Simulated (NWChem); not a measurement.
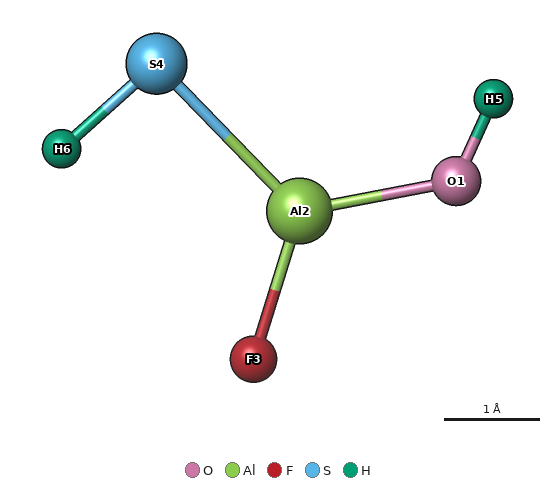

**Figure 1.** The structure as given in the input (ball-and-stick view, seen on its broad side; atoms are numbered from 1 in the order of the input). Sticks mark near contacts. Bond lengths as drawn: Al–F 1.64 Å, Al–O 1.68 Å, Al–S 2.17 Å, H–O 0.95 Å and H–S 1.34 Å.

**Excited-state calculation of AlH2SOF (part 1 of 2)**

- system: AlH2SOF, SMILES [OH][Al]([F])[SH]
- method: CR-EOM-CCSD(T)/STO-3G, RHF (NWChem 7.3.0)

The geometry comes from this level: PBE0-D4/def2-TZVP.

**Input**
```
start nw
memory total 2200 mb
charge 0

geometry
   zmatrix
     O
     Al 1 r2
     F 2 r3 1 a3
     S 2 r4 3 a4 1 d4
     H 1 r5 2 a5 3 d5
     H 4 r6 2 a6 3 d6
   variables
     r2 1.678973
     r3 1.640915
     a3 118.07387
     r4 2.167171
     a4 118.82428
     d4 179.99283
     r5 0.954895
     a5 125.1155
     d5 179.91958
     r6 1.344975
     a6 91.98707
     d6 -0.01244
   end
end

basis "ao basis" cartesian
   O library STO-3G
   Al library STO-3G
   F library STO-3G
   S library STO-3G
   H library STO-3G
end

scf
   nopen 0
   rhf
   maxiter 60
   print low
end

tce
   scf
   creomsd(t)
   freeze core 12 virtual 3
   maxiter 100
   nroots 1
end

task tce energy
```

Command:
```bash
nwchem nw.nw > nw.out
```

**The program's output**
```
Northwest Computational Chemistry Package (NWChem) 7.3.0
             --------------------------------------------------------

           Job information
           ---------------

    nwchem branch   = 7.3.0
    use scalapack   = T
    input           = nw.nw
    prefix          = nw.
    data base       = ./nw.db
    status          = startup
    nproc           =        1

           Memory information
           ------------------

    heap     =     72089600 doubles =      550.0 Mbytes
    stack    =     72089597 doubles =      550.0 Mbytes
    global   =    144179200 doubles =     1100.0 Mbytes (distinct from heap & stack)
    total    =    288358397 doubles =     2200.0 Mbytes
    verify   = yes
    hardfail = no

           Directory information
           ---------------------

  0 permanent = .
  0 scratch   = .

                                NWChem Input Module
                                -------------------

 Scaling coordinates for geometry "geometry" by  1.889725989
 (inverse scale =  0.529177249)

 CS  symmetry detected

                             Geometry "geometry" -> ""
                             -------------------------

 Output coordinates in angstroms (scale by  1.889725989 to convert to a.u.)

  No.       Tag          Charge          X              Y              Z
 ---- ---------------- ---------- -------------- -------------- --------------
    1 O                    8.0000    -1.39482617     1.40001630     0.00000000
    2 Al                  13.0000    -0.00648518     0.45584490     0.00000000
    3 F                    9.0000     1.44626905     1.21880436     0.00000000
    4 S                   16.0000    -0.04871941    -1.71091453     0.00000000
    5 H                    1.0000    -2.28827680     1.06301579     0.00000000
    6 H                    1.0000     1.29428264    -1.78373663     0.00000000

      Atomic Mass
      -----------

      O                 15.994910
      Al                26.981540
      F                 18.998400
      S                 31.972070
      H                  1.007825

 Effective nuclear repulsion energy (a.u.)     200.4958350850

            Nuclear Dipole moment (a.u.)
            ----------------------------
        X                 Y               Z
 ---------------- ---------------- ----------------
    -0.0000000000    -0.0000000000     0.0000000000

      Symmetry information
      --------------------

 Group name             Cs
 Group number              2
 Group order               2
 No. of unique centers     6

      Symmetry unique atoms

     1    2    3    4    5    6

                                Z-matrix (user)
                                --------

 Units are Angstrom for bonds and degrees for angles

      Type          Name      I     J     K     L     M      Value
      ----------- --------  ----- ----- ----- ----- ----- ----------
    1 Stretch      r2          2     1                       1.67897
    2 Stretch      r3          3     2                       1.64091
    3 Bend         a3          3     2     1               118.07387
    4 Stretch      r4          4     2                       2.16717
    5 Bend         a4          4     2     3               118.82428
    6 Torsion      d4          4     2     3     1         180.00000
    7 Stretch      r5          5     1                       0.95489
    8 Bend         a5          5     1     2               125.11552
    9 Torsion      d5          5     1     2     3         180.00000
   10 Stretch      r6          6     4                       1.34497
   11 Bend         a6          6     4     2                91.98707
   12 Torsion      d6          6     4     2     3           0.00000

            XYZ format geometry
            -------------------
     6
 geometry
 O                    -1.39482617     1.40001630     0.00000000
 Al                   -0.00648518     0.45584490     0.00000000
 F                     1.44626905     1.21880436     0.00000000
 S                    -0.04871941    -1.71091453     0.00000000
 H                    -2.28827680     1.06301579     0.00000000
 H                     1.29428264    -1.78373663     0.00000000

 ==============================================================================
                                internuclear distances
 ------------------------------------------------------------------------------
       center one      |      center two      | atomic units |  angstroms
 ------------------------------------------------------------------------------
    2 Al               |   1 O                |     3.17280  |     1.67897
    3 F                |   2 Al               |     3.10088  |     1.64091
    4 S                |   2 Al               |     4.09536  |     2.16717
    5 H                |   1 O                |     1.80449  |     0.95489
    6 H                |   4 S                |     2.54163  |     1.34497
 ------------------------------------------------------------------------------
                         number of included internuclear distances:          5
 ==============================================================================

 ==============================================================================
                                 internuclear angles
 ------------------------------------------------------------------------------
        center 1       |       center 2       |       center 3       |  degrees
 ------------------------------------------------------------------------------
    2 Al               |   1 O                |   5 H                |   125.12
    1 O                |   2 Al               |   3 F                |   118.07
    1 O                |   2 Al               |   4 S                |   123.10
    3 F                |   2 Al               |   4 S                |   118.82
    2 Al               |   4 S                |   6 H                |    91.99
 ------------------------------------------------------------------------------
                            number of included internuclear angles:          5
 ==============================================================================

                      Basis "ao basis" -> "" (cartesian)
                      -----
  [basis functions not shown]

 Summary of "ao basis" -> "" (cartesian)
 ------------------------------------------------------------------------------
       Tag                 Description            Shells   Functions and Types
 ---------------- ------------------------------  ------  ---------------------
 O                           STO-3G                  3        5   2s1p
 Al                          STO-3G                  5        9   3s2p
 F                           STO-3G                  3        5   2s1p
 S                           STO-3G                  5        9   3s2p
 H                           STO-3G                  1        1   1s

                                 NWChem SCF Module
                                 -----------------

  ao basis        = "ao basis"
  functions       =    30
  atoms           =     6
  closed shells   =    24
  open shells     =     0
  charge          =   0.00
  wavefunction    = RHF
  input vectors   = atomic
  output vectors  = ./nw.movecs
  use symmetry    = T
  symmetry adapt  = T

 Forming initial guess at       0.0s

 Starting SCF solution at       0.1s

       Final RHF  results
       ------------------

         Total SCF energy =   -805.341608923925
      One-electron energy =  -1526.985822372651
      Two-electron energy =    521.148378363770
 Nuclear repulsion energy =    200.495835084957

        Time for solution =      0.4s

                   NWChem Extensible Many-Electron Theory Module
                   ---------------------------------------------

              ======================================================
                   This portion of the program was automatically
                  generated by a Tensor Contraction Engine (TCE).
                  The development of this portion of the program
                 and TCE was supported by US Department of Energy,
                Office of Science, Office of Basic Energy Science.
                      TCE is a product of Battelle and PNNL.
              ======================================================

            General Information
            -------------------
      Number of processors :     1
         Wavefunction type : Restricted Hartree-Fock
          No. of electrons :    48
           Alpha electrons :    24
            Beta electrons :    24
           No. of orbitals :    60
            Alpha orbitals :    30
             Beta orbitals :    30
        Alpha frozen cores :    12
         Beta frozen cores :    12
     Alpha frozen virtuals :     3
      Beta frozen virtuals :     3
         Spin multiplicity : singlet
    Number of AO functions :    30
       Number of AO shells :    18
        Use of symmetry is : on
      Symmetry adaption is : on
         Schwarz screening : 0.10D-09

          Correlation Information
          -----------------------
          Calculation type : Coupled-cluster singles & doubles w/ perturbation
   Perturbative correction : completely renormalized EOMCCSD(T)
            Max iterations :      100
        Residual threshold : 0.10D-06
     T(0) DIIS level shift : 0.00D+00
     L(0) DIIS level shift : 0.00D+00
     T(1) DIIS level shift : 0.00D+00
     L(1) DIIS level shift : 0.00D+00
     T(R) DIIS level shift : 0.00D+00
     T(I) DIIS level shift : 0.00D+00
   CC-T/L Amplitude update :  5-th order DIIS
               Target root :     1
           Target symmetry : none
      Symmetry restriction : off
   Dipole & oscillator str : off
                I/O scheme : Global Array Library
        L-threshold :  0.10D-06
        EOM-threshold :  0.10D-06
 no EOMCCSD initial starts read in
 TCE RESTART OPTIONS
 READ_INT:   F
 WRITE_INT:  F
 READ_TA:    F
 WRITE_TA:   F
 READ_XA:    F
 WRITE_XA:   F
 READ_IN3:   F
 WRITE_IN3:  F
 SLICE:      F
 D4D5:       F
 quantumc:   F
 qrotation:  F
 pwtce:      F
 qducc:      F
 nacto:                         0
 nrotv:                         0
 nrot:                          0
```

The NWChem run behind this (6 atoms in its input) took 2.4 s of wall time on one thread of Intel Xeon 6975P-C (Granite Rapids). The host was shared with other jobs, which can slow a run.
